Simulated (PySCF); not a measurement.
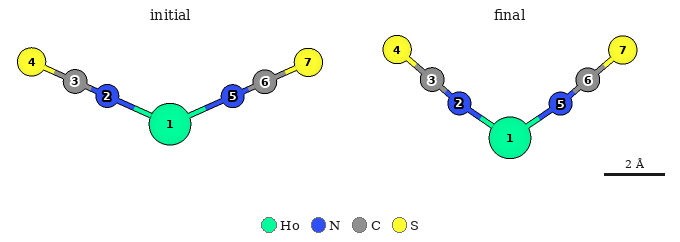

The structure of HoC₂N₂S₂ (charge +1) before (left) and after (right) a relaxation, at one scale.

The picture is a ball-and-stick view, seen face on.

Method: PySCF, RKS PBE0, Ho lcecp-1-SVP with ECP56, N def2-SVP, C def2-SVP, S def2-SVP; non-relativistic Hamiltonian with scalar-relativistic core potentials; density fitting. Set-up: symmetry kept (C2v).

Q: Describe what moved and what it gained.

A: The largest moves after the best rigid fit, 0.96 Å, are those of S4 and S7. Largest moves by element: S 0.96 Å, C 0.58 Å, N 0.48 Å, Ho 0.46 Å. Among the contacts that change: Ho1–N2 2.320 → 2.063 Å, C3–S4 1.610 → 1.554 Å, N2–C3 1.190 → 1.221 Å. Among the angles between lasting bonds that change: N2–Ho1–N5 131.8° → 111.8°, Ho1–N5–C6 180.0° → 173.0°. After 15 geometry steps the energy has fallen by 1.185 eV. Largest force component: 4.7 eV/Å at the start, 0.009 eV/Å at the end. The run took 87 s on 2 threads of Arm Neoverse V2, on a shared host, peak memory 0.96 GiB.
